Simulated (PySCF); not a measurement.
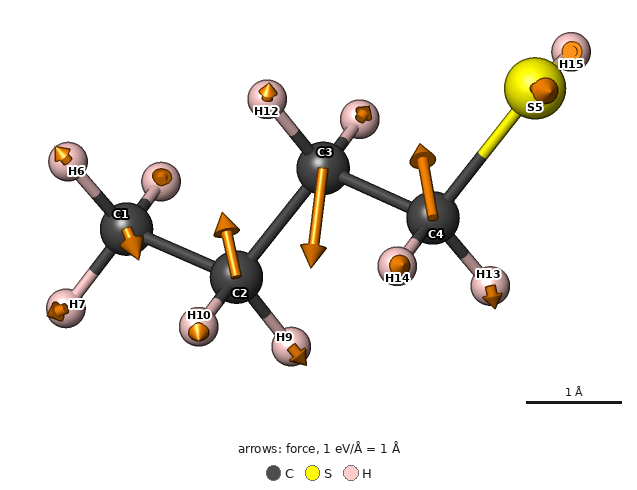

Starting geometry of C₄H₁₀S with the computed forces as orange arrows. The picture is a ball-and-stick view, seen at a tilt.

The start comes from MMFF94s.

Level of theory: PySCF, PBE0-D3(BJ)/def2-SVP geometry optimisation, gas phase. 

Question: Is this structure relaxed? If not, where do the atoms go?

Answer: It isn't relaxed: the largest force vector, on a C atom, is 1.09 eV/Å. The final displacements follow the starting forces only in part (cosine between the two patterns 0.31). The atom that moves furthest after the best rigid fit is an H atom (0.10 Å). By element the largest moves are H 0.10 Å, S 0.07 Å, C 0.04 Å. Near-neighbour distances that change, for instance: H–S 1.341 → 1.351 Å, C–H 1.097 → 1.105 Å, C–C 1.526 → 1.519 Å. Among the angles between lasting bonds that change: S–C–H 108.3° → 104.2°, C–C–S 110.7° → 114.5°, C–C–C 110.9° → 113.0°. Over 3 geometry steps the energy falls by 5.10 kJ/mol.

The PBE0-D3(BJ)/def2-SVP geometry optimisation behind this (15 atoms in its input) took 22 s (wall time) on one thread of Arm Neoverse V2, with a peak memory of 0.47 GiB. The host was shared with other jobs, which can slow a run.
